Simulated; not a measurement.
# Si on Co(0001): the work function

The potential energy of an electron, averaged over planes parallel to the surface, for a clean slab of Co(0001) and one with Si on its upper face (PBE). Zero is each slab's Fermi level.

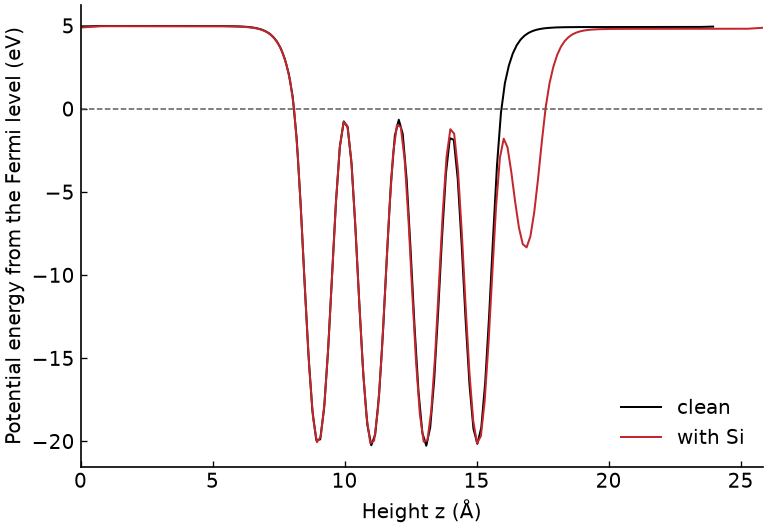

There is one Si atom to 10.9 Å² of surface. Si lowers the work function of the covered face from 4.93 to 4.82 eV; the bare lower face of the same slab stays at 4.97 eV. A drop means that the layer carries a dipole with its positive end outwards, of 0.01 e Å for each adsorbate. The slopes at the cell's edges are the counter-step of the dipole correction.

Unless a measurement is named, the values are calculated.

Wall times of the underlying runs (PBE, spin-polarised, cutoff 420 eV), all on 4 threads of Arm Neoverse V1, shared host:

| run | formula | atoms | k-mesh | wall time |
| --- | --- | --- | --- | --- |
| relaxation of atoms | Co | 4 | 12×12×1 | 36 s |
| relaxation of atoms and DOS | Co8Si | 18 | 6×6×1 | 14 min |
